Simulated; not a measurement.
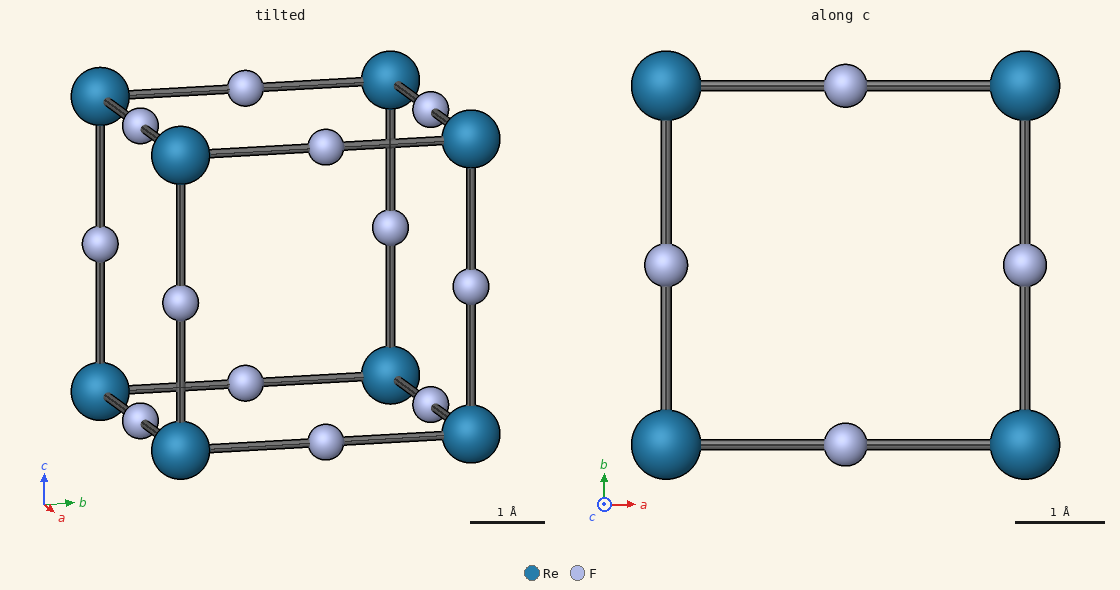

This ball-and-stick model is shown slightly off an axis and along the c axis. The edges of the conventional unit cell are marked.

ReF3, ReO₃ type, space group Pm-3m (No. 221), a = 4.073 Å, b = 4.073 Å, c = 4.073 Å, α = 90.00°, β = 90.00°, γ = 90.00°. Origin of the cell: a structure type filled with these elements by a generator (whether the compound takes this form wasn't checked). Earlier steps of the study, as a rule a relaxation of our own, may have changed the cell and positions, so they can lie some per cent off the listed ones. A calculation with the program used it as input.

This one geometry was computed with an electronic-structure code (DFT, plane waves, PAW) at five levels of theory: r2SCAN, PBE with spin-orbit coupling, LDA, PBEsol and PBE.

Which level gives the highest pressure at this volume, and what does that say about its equilibrium volume?

Highest: PBE with spin-orbit coupling (1.1 GPa), which points to the largest equilibrium volume. Lowest, with the smallest volume: LDA (-9.4 GPa). Levels within 0.5 GPa of each other can't be told apart.

How does the band gap change with the level of theory?

All levels give a metal.

Collect the results in a table.

| level | cutoff (eV) | k-mesh of the run's cell | gap (eV) | pressure (GPa) | absolute moment (μB/atom) |
| --- | --- | --- | --- | --- | --- |
| r2SCAN | 500 | 10×10×10 | metal | -2.8 | 0.51 |
| PBE with spin-orbit coupling | 420 | 10×10×10 | metal | 1.1 | 0.47 |
| LDA | 420 | 10×10×10 | metal | -9.4 | 0.36 |
| PBEsol | 420 | 10×10×10 | metal | -4.4 | 0.49 |
| PBE | 420 | 10×10×10 | metal | 0.0 | 0.51 |

Gaps are taken on the k-mesh, the band path or extra points of each run.

Time and hardware: 5 timed runs behind this (inputs of 4 atoms) needed 5.2 to 85 s of wall time each (median 16 s), on 2 threads of Arm Neoverse V2. For example: PBEsol single point, 5.2 s; LDA single point, 7.6 s; r2SCAN single point, 16 s; PBE single point with spin-orbit coupling, 85 s. Launch command: `dft run input.yaml --threads 2 --pin off --max-ram 2662MiB --backend cpu --events-out ev --progress --plain --runs-dir out`. This isn't a like-for-like benchmark. The hosts were shared, and the program was a development build.
